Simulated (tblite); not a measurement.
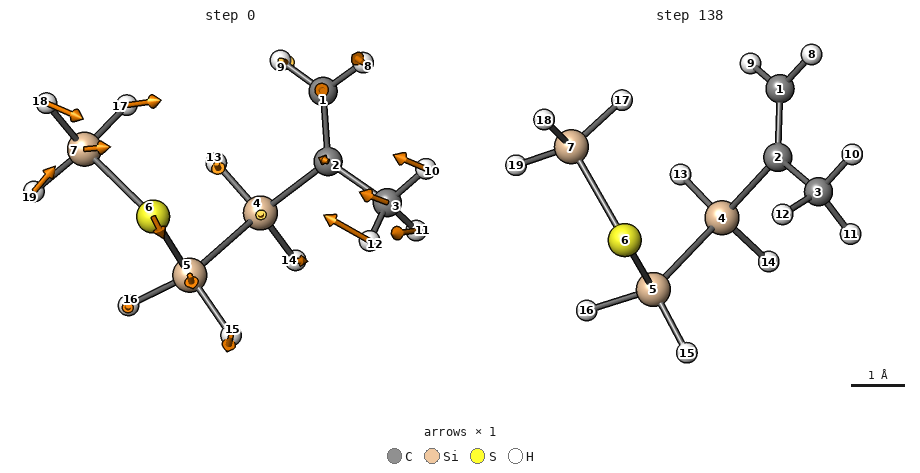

The structure of C₃H₁₂SSi₃ before (left) and after (right) a relaxation, at one scale. The orange arrows give the displacements, at their true length.

Style: ball-and-stick. Shown face on.

The calculation used GFN2-xTB geometry optimisation, gas phase in tblite 0.8.0. 

Q: Summarise the run.

A: After 138 geometry steps the energy has fallen by 20.4 kJ/mol. The largest move after the best rigid fit is that of H12, 1.11 Å. By element the largest moves are H 1.11 Å, C 0.72 Å, Si 0.61 Å, S 0.53 Å. Among the contacts that change: Si5–S6 2.134 → 2.172 Å, Si5–H15 1.497 → 1.460 Å, Si7–H18 1.488 → 1.451 Å, C1–C2 1.355 → 1.326 Å. Among the angles between lasting bonds that change: Si4–Si5–H15 108.5° → 116.3°, Si5–S6–Si7 96.7° → 104.2°, S6–Si5–H15 106.9° → 99.5°. Groups turn about C2–Si4 by about 20°. The run took 2.5 s on 1 thread of Arm Neoverse N1, with other jobs on the host.
